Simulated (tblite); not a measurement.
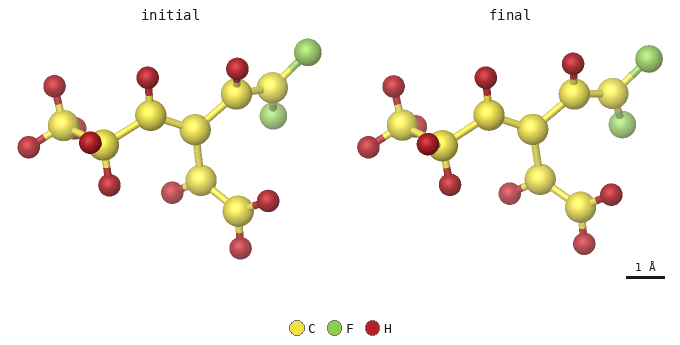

The structure of C8H10F2 before (left) and after (right) a relaxation, at one scale.

A ball-and-stick model, seen face on.

Level of theory: GFN2-xTB geometry optimisation, gas phase in tblite. 

**Summarise the run.**

An F atom moves most after the best rigid fit: 0.39 Å. By element the largest moves are F 0.39 Å, H 0.26 Å, C 0.17 Å. Near-neighbour distances that change, for instance: C–F 1.361 → 1.327 Å, C–C 1.511 → 1.531 Å, C–H 1.097 → 1.080 Å, C–H 1.105 → 1.093 Å. Bond angles that change, for instance: F–C–F 118.9° → 108.8°, C–C–F 120.9° → 128.1°, C–C–C 122.1° → 119.0°. Over 67 geometry steps the energy falls by 0.234 eV.

Run time: the GFN2-xTB geometry optimisation behind this (20 atoms in its input) took 0.4 s of wall time on one thread of Arm Neoverse V2, with a peak memory of 0.18 GiB. The host was shared with other jobs.
